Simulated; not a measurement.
# TaO₂: zone-centre modes as displacements

A single layer of TaO₂ with a rectangular cell, 2.4 Å from its lowest to its highest nuclei. The arrows show how the atoms move in two of the vibrations at the zone centre; half a period later all arrows turn round. Modes computed with PBE by linear response (a plane-wave cutoff of 420 eV and 12 × 8 × 1 k-points).

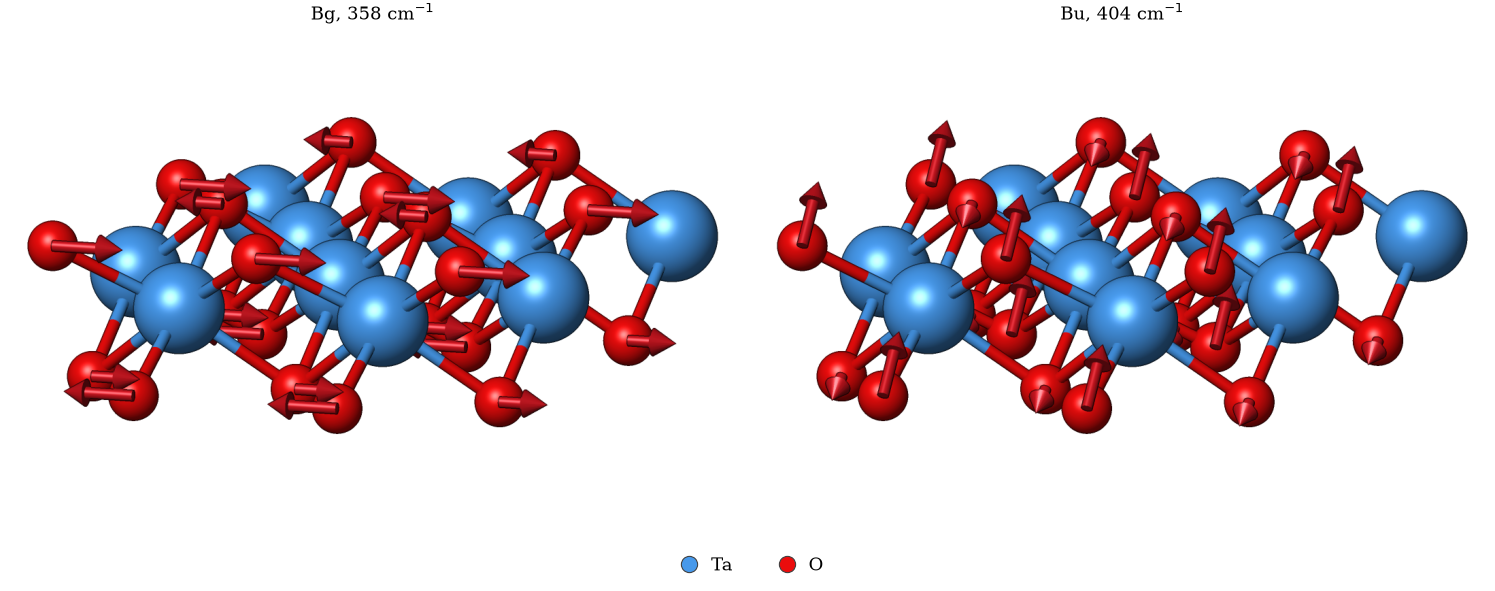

- The Bg mode at 358 cm⁻¹: O has 98 % of the kinetic energy.
- The Bu mode at 404 cm⁻¹: O has 98 % of the kinetic energy.

Cost of the run (DFPT phonons, PBE, TaO2, 6 atoms, k-mesh 12×8×1, cutoff 420 eV): 2.8 min of wall time on 8 threads of Arm Neoverse V2, shared host.
